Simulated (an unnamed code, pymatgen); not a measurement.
## An unknown phase: cell and symmetry from its lines

Radiation: Cu Kα (mean) X-rays, λ = 1.54184 Å. One phase. It contains Pb and Zn.

Simulated with pymatgen: kinematic powder X-ray diffraction, neutral independent atoms without anomalous dispersion, Lorentz-polarisation factor of an unpolarised beam without monochromator; no thermal factor. Listed are lines of intensity 0.1 or more between 10° and 75°, the first 20.

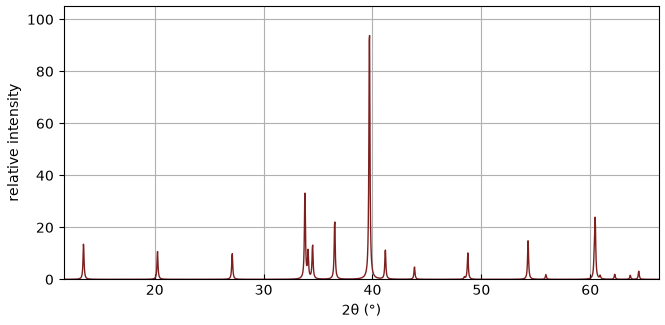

```csv
2θ (°),I
13.463,13.7
20.254,10.8
27.117,10.1
33.795,34.7
34.081,10.1
34.496,13.3
36.530,23.1
39.718,100.0
41.178,11.7
43.854,4.8
48.444,0.8
48.755,10.1
54.289,15.0
55.923,1.9
60.371,8.2
60.456,21.6
60.907,1.2
62.250,2.0
63.672,1.6
64.452,3.2
```

Q: What are the crystal system, the lattice parameters and the possible space groups?

The lines index on hexagonal axes, where 1/d² = 4(h² + hk + k²)/(3a²) + l²/c². Least squares over the listed lines gives 4/(3a²) = 0.142153 and 1/c² = 0.005780 Å⁻².

```
2θ (°)  1/d² obs  hkl  1/d² calc
13.463   0.02312  002    0.02312
20.254   0.05202  003    0.05202
27.117   0.09248  004    0.09248
33.795   0.14215  100    0.14215
34.081   0.14450  005    0.14450
34.496   0.14793  101    0.14793
36.530   0.16528  102    0.16527
39.718   0.19417  103    0.19417
41.178   0.20808  006    0.20808
43.854   0.23463  104    0.23463
48.444   0.28322  007    0.28322
48.755   0.28665  105    0.28665
54.289   0.35024  106    0.35023
55.923   0.36991  008    0.36992
60.371   0.42538  107    0.42537
60.456   0.42646  110    0.42646
60.907   0.43224  111    0.43224
62.250   0.44958  112    0.44958
63.672   0.46818  009    0.46818
64.452   0.47848  113    0.47848
```

Cell: a = 3.0626 Å, c = 13.1534 Å; volume 106.8 Å³.

In the true structure no condition holds for general hkl: the lattice is primitive. The space group sets no further condition on zones or rows. Absences alone leave P3, P-3, P312, P321, P3m1, P31m, P-31m, P-3m1, P6, P-6, P6/m, P622, P6mm, P-6m2, P-62m and P6/mmm; intensities must choose among them.

The lines alone don't give the cell's content. In the model, 1 formula unit of Zn5Pb fills the cell, 17.8 Å³ a site, density 8.30 g/cm³.

Structure used (Zn₅Pb, P-6m2 (no. 187)):

| site | atom | x | y | z |
| --- | --- | --- | --- | --- |
| 1a | Pb | 0 | 0 | 0 |
| 2i | Zn | 2/3 | 1/3 | 0.2049 |
| 2g | Zn | 0 | 0 | 0.3528 |
| 1f | Zn | 2/3 | 1/3 | 1/2 |

A made-up structure: cell and coordinates come from a PBEsol relaxation of a made-up starting structure.

What the underlying runs cost (Zn5Pb), all on 4 threads of Arm Neoverse V1, shared host:

| program | run | level | atoms | k-mesh | cutoff | wall time |
| --- | --- | --- | --- | --- | --- | --- |
| pymatgen | X-ray powder pattern | – | – | – | – | 1.4 s |
| unnamed code | cell relaxation | PBEsol | 6 | 10×10×2 | 420 eV | 40 s |

[Logs are printed without paths, hosts, clocks, repeated set-up lines and the standing remarks that a program may print on its own settings, such as how far it seeks lower states.]

[A formula made up here can match a known compound.]
